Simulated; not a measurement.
# H2O on Al(110), hollow start, 2x2 cell: photoemission fingerprints, part 5 of 5

Wanted: core-level shifts and unfolded surface bands for H2O on Al(110), hollow start, 2x2 cell.

DFT, PBE, plane-wave PAW, default files, scalar-relativistic.

So far, work function, upper face (eV): step 2 (the clean face) 3.95; step 3 (relaxation) 3.46; step 4 (layer-resolved bands, DOS and potential) 3.42.

### Step 5. Core levels by total-energy differences

XPS shifts tell sites apart. Each chosen atom gets a core hole in a self-consistent pass of its own.

File input.yaml:

```yaml
crystal:
  lattice:
    - [8.08, 0.0, 0.0]
    - [0.0, 5.713422792, 0.0]
    - [0.0, 0.0, 22.413422792]
  atoms:
    - { symbol: H, position: [0.3556476824, 0.1749910627, 0.6800222289] }
    - { symbol: H, position: [0.2743403686, -0.0700694784, 0.6696619977] }
    - { symbol: O_h, position: [0.3828506525, 0.0084727227, 0.6744095297] }
    - { symbol: Al, position: [-0.0014802754, -0.0001614003, 0.587186307] }
    - { symbol: Al_h, position: [0.4906201608, -0.0026242178, 0.5890114342] }
    - { symbol: Al_h, position: [0.0027382603, 0.4995260319, 0.5861407711] }
    - { symbol: Al, position: [0.4957805192, 0.5006010776, 0.584893265] }
    - { symbol: Al, position: [0.2492439723, 0.2497422576, 0.5255667997] }
    - { symbol: Al, position: [0.7469071383, 0.2467955797, 0.5286602478] }
    - { symbol: Al, position: [0.2490501058, 0.7511881753, 0.525773873] }
    - { symbol: Al, position: [0.7476326555, 0.751110035, 0.5286001064] }
    - { symbol: Al_h, position: [0.0, 0.0, 0.462076297] }
    - { symbol: Al, position: [0.5, 0.0, 0.462076297] }
    - { symbol: Al, position: [0.0, 0.5, 0.462076297] }
    - { symbol: Al, position: [0.5, 0.5, 0.462076297] }
    - { symbol: Al, position: [0.25, 0.25, 0.398348605] }
    - { symbol: Al, position: [0.75, 0.25, 0.398348605] }
    - { symbol: Al, position: [0.25, 0.75, 0.398348605] }
    - { symbol: Al, position: [0.75, 0.75, 0.398348605] }
    - { symbol: Al, position: [0.0, 0.0, 0.334620913] }
    - { symbol: Al, position: [0.5, 0.0, 0.334620913] }
    - { symbol: Al, position: [0.0, 0.5, 0.334620913] }
    - { symbol: Al, position: [0.5, 0.5, 0.334620913] }
kpoints:
  mp_grid: { grid: [6, 8, 1] }
scf:
  occupations: { method: fermi_dirac, width: 0.05 }
  n_extra_bands: 17
hamiltonian:
  xc: pbe
  pseudopotentials: { kind: paw }
output:
  forces: true
  write_potential: true
  volumetric_format: []
  core_levels:
    shells: { O_h: "1s", Al_h: "2p" }
    counted_from: fermi_level
    add_spin: false
efield:
  axis: 3
  dipole_correction: true
```

Started as:

```sh
$ dft run input.yaml --threads 4 --pin off --max-ram 12288MiB --backend cpu --events-out ev --progress --plain --runs-dir out
```

Numbers of over 12 decimals in the logs are rounded to 6 here.

Output:

```text
[...]
Crystal: 23 atoms, lattice volume = 1034.703 Å³
Basis set: ecut = 420 eV, 20287 PW (Γ), exchange–correlation on 120×80×300 points (8 copies of the dense FFT grid, shifted against one another)
Bands: 51, of which v1, the nominal top of the filled ones, is band 34 counted from 1 (33 counted from 0)
Symmetry: 1 space group operations
[...]
k-points: 26 of 48 (time reversal used)
[...]
SCF iter   1: F=—  HF=-11344.024452 eV  |F-HF|=—  |Δ(HF+E_count)|=         —  Δρ=1.50e-3  dr2=5.65e-2  ethr=1.77e-3  p=0.095 e·Å  D=1.66e-2 V/Å  ΔV_dip=-0.37 eV  dr2_dipole=2.24e-6  V_vac-E_F(+/−)=3.61/3.98 eV  ⟨swp⟩=9.8  Hψ=8306  notcnv=0  defer=20
[...]
SCF iter   7: F=-11344.021926 eV  HF=-11344.021926 eV  |F-HF|=7.22e-8  |Δ(HF+E_count)|=   7.46e-7  Δρ=1.74e-6  dr2=6.14e-8  ethr=1.47e-10  p=0.140 e·Å  D=2.45e-2 V/Å  ΔV_dip=-0.55 eV  dr2_dipole=1.56e-9  V_vac-E_F(+/−)=3.42/3.97 eV  ⟨swp⟩=30.8  Hψ=13439  notcnv=0
SCF 1 converged in 7 iterations: F = -11344.021926 eV  dr2 = 6.14e-8
[...]
── core hole 1/4: 1s of O_h 2 ──
── 1s of O_h 2: 533.086 eV over the cell without the hole, in 11 iterations ──
── core hole 2/4: 2p of Al_h 4 ──
── 2p of Al_h 4: 73.376 eV over the cell without the hole, in 9 iterations ──
── core hole 3/4: 2p of Al_h 5 ──
── 2p of Al_h 5: 72.885 eV over the cell without the hole, in 9 iterations ──
── core hole 4/4: 2p of Al_h 11 ──
── 2p of Al_h 11: 72.943 eV over the cell without the hole, in 9 iterations ──
SCF converged after 7 iterations
Free energy (F): -11344.021926 eV
[...]
Internal energy: -11343.938617 eV  (E = F + TS)
E sigma→0 (E₀):  -11343.980271 eV
Entropy (-TS):   -0.083310 eV (-3.622 meV/atom)
Fermi energy:    0.244608 eV
Dipole field:    D = 0.024495 V/Å  (p = 0.140066 e·Å, saw-weighted, corrected)
Work function:   Φ+ = 3.4182 eV   Φ− = 3.9672 eV
[...]
--- Forces (eV/Å), atoms counted from 1 ---
  atom   1  H        0.00338528    -0.01305410    -0.00237120
  atom   2  H        0.02392584     0.00864564     0.00423260
  atom   3  O_h     -0.02570114     0.00159102    -0.00846625
  atom   4  Al       0.00260051     0.00053300    -0.08990397
  atom   5  Al_h    -0.00637051    -0.00063792    -0.07082729
  atom   6  Al_h    -0.00113210    -0.00192732    -0.06156235
  atom   7  Al       0.01681545     0.00015076    -0.07823626
  atom   8  Al      -0.00372979     0.00075228    -0.01794627
  atom   9  Al       0.00273747     0.01032149    -0.03098074
  atom  10  Al      -0.00230021    -0.00105347    -0.01733856
  atom  11  Al       0.00269583    -0.00550304    -0.02625325
  atom  12  Al_h    -0.06841636     0.00633053    -0.07104423
  atom  13  Al       0.04712296     0.00108220    -0.11538251
  atom  14  Al      -0.08550195    -0.00733984    -0.10979259
  atom  15  Al       0.02250819     0.00162068    -0.13742997
  atom  16  Al      -0.02011449     0.00007937    -0.09529146
  atom  17  Al       0.05087455     0.00578355    -0.04209750
  atom  18  Al      -0.01779232     0.00170948    -0.09599016
  atom  19  Al       0.04777317    -0.01213050    -0.04275086
  atom  20  Al      -0.00160257     0.00879945     0.27412553
  atom  21  Al       0.01063947    -0.00301976     0.27674138
  atom  22  Al       0.01982915    -0.00858695     0.22365626
  atom  23  Al      -0.01818860     0.00586231     0.33497109
  max |Σ_I F_I| component: 6.15e-5 eV/Å
--- Band table (eV; the first three rows and the last of 26) ---
  k-point 0: bands = [... 30 lower, -0.7800, -0.6056, -0.5342, -0.5221, 0.1546, 0.6087, 0.7951, 0.9218, ... 13 higher]
  k-point 1: bands = [... 30 lower, -0.5456, -0.5198, -0.4079, -0.3852, 0.0336, 0.1525, 0.2589, 1.0114, ... 13 higher]
  k-point 2: bands = [... 30 lower, -0.5146, -0.3426, -0.2511, -0.1760, 0.1737, 0.4187, 0.6849, 0.7494, ... 13 higher]
  k-point 25: bands = [... 30 lower, -0.3283, -0.1987, 0.0947, 0.1059, 0.1648, 0.1779, 1.3363, 1.3570, ... 13 higher]
--- Core levels from the Fermi level (as output.core_levels.counted_from types it; a hole's nearest image at 5.7 Å) ---
  the holes have no spin, as output.core_levels.add_spin types it
  atom         alike  shell      binding/eV   shift/eV difference/eV images/eV   SCF
  O_h 2            1     1s         533.086     +0.000       533.086         –    11
  Al_h 4           1     2p          73.376     +0.000        73.376         –     9
  Al_h 5           1     2p          72.885     -0.491        72.885         –     9
  Al_h 11          1     2p          72.943     -0.434        72.943         –     9
  the dataset of O_h with a 1s hole: scattering error 0.001 eV (0.001 eV in the local channel); free atom: scalar-relativistic, large and small components
  the dataset of Al_h with a 2p hole: scattering error 0.001 eV (0.004 eV in the local channel); free atom: scalar-relativistic, large and small components
  the two lines of Al_h's 2p: 2p1/2 +0.276 eV and 2p3/2 -0.138 eV off its levels, 1 : 2 in strength
```

Wall time 5.5 min (4 threads of Arm Neoverse V1, shared host); peak memory 2.3 GiB.

Each level is the free energy with the hole less that without it. The electron goes to the Fermi level, so the difference is a binding energy from E_F. The hole's nearest image is 5.7 Å away, and the holes carry no spin, so absolute levels are rough.

```csv
atom,region,shell,level (eV),shift (eV),"potential at nucleus, shift (V)",j lines (eV),doubts
O3,adsorbate,1s,533.09,-,+0.00,-,-
Al5,layer 1,2p,73.38,+0.43,+0.64,73.65 / 73.24,-
Al6,layer 1,2p,72.88,-0.06,+0.04,73.16 / 72.75,-
Al12,layer 3,2p,72.94,+0.00,+0.00,73.22 / 72.80,-
```

Levels of p, d and f shells are means over their two j lines, weighted by degeneracy; the splitting comes from the atom's own solve. Shifts count from the last listed atom of each element. A higher potential at the nucleus binds core electrons more tightly, so that column is a rough initial-state shift.

The Al 2p lines of the listed atoms alone (other atoms of the cell aren't counted), as Gaussians 0.5 eV wide, no depth weighting. Table of intensity by Al 2p level; read off at these points:

```csv
Al 2p level (eV),intensity (%)
71.50,0
72.00,0.120
72.50,37.0
73.00,99.5
73.11,100.0
73.50,51.1
74.00,5.65
74.50,0.00737
```

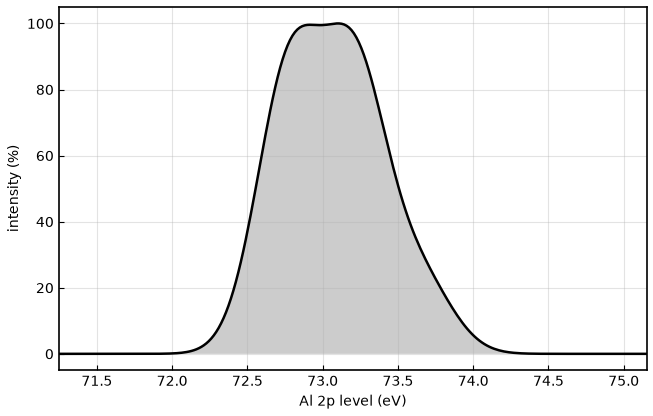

Intensity against Al 2p level.

### Step 6. Outcome

| Quantity | Value |
| --- | --- |
| work function | 3.42 eV (other face 3.97 eV) |
| change from the clean face | -0.53 eV |
| Al core shifts among the listed atoms, from the last listed one | -0.06 to +0.43 eV |

The Fermi level of H2O on Al(110), hollow start, 2x2 cell lies 3.42 eV (other face 3.97 eV) below the vacuum, a change of -0.53 eV from the clean face. Only the strongest levels a point were stored, too few to count surface states. The group slid 1.7 Å sideways from its starting site. After relaxation O3 stands 1.96 Å above the top layer, bonded to 1 Al atom at 2.10 Å. The bare lower face differs from the lower face of the clean 1×1 slab by 0.03 eV, a measure of the error from mesh and slab. Core shifts: Al -0.06 to +0.43 eV. Among the sites run, the most bound Al 2p level is that of Al5 (layer 1), bonded to 7 Al and 1 O; the least bound, 0.49 eV shallower, that of Al6 (layer 1), bonded to 7 Al. At 21.2 eV the valence spectrum has its highest listed peaks within 10.8 eV at 6.5 eV (O 2p) and 8.4 eV (O 2p). At 1486.7 eV the valence spectrum has its highest listed peaks within 13 eV at 0.7 eV (Al 3s), 2.2 eV (Al 3s), 3.2 eV (Al 3s), 4.8 eV (Al 3s) and 8.4 eV (Al 3s), and the deeper O 2s line at 23.5 eV is higher still. The shell named is the one with most of the intensity, cross sections included, not always the one with most states there. In the main run, from 1486.7 eV towards hard X-rays the Al 3s share grows by 18 points, as its cross section falls more slowly with photon energy than those of the shells it gains on. The slab's own atoms span 5.7 Å, so bulk bands appear as a few quantum-well levels, and states of the two faces can mix.

[Logs are printed without paths, hosts, clocks, repeated set-up lines and the standing remarks that a program may print on its own settings, such as how far it seeks lower states.]

[Hosts, paths, dates, database ids (printed as entryN), source tags and the programs' standing remarks are cut or masked in the printed files.]

[Maps of the electrostatic potential energy from the program leave out the sawtooth potential of an applied field or a dipole correction, so their vacuum need not be flat; work functions include it.]
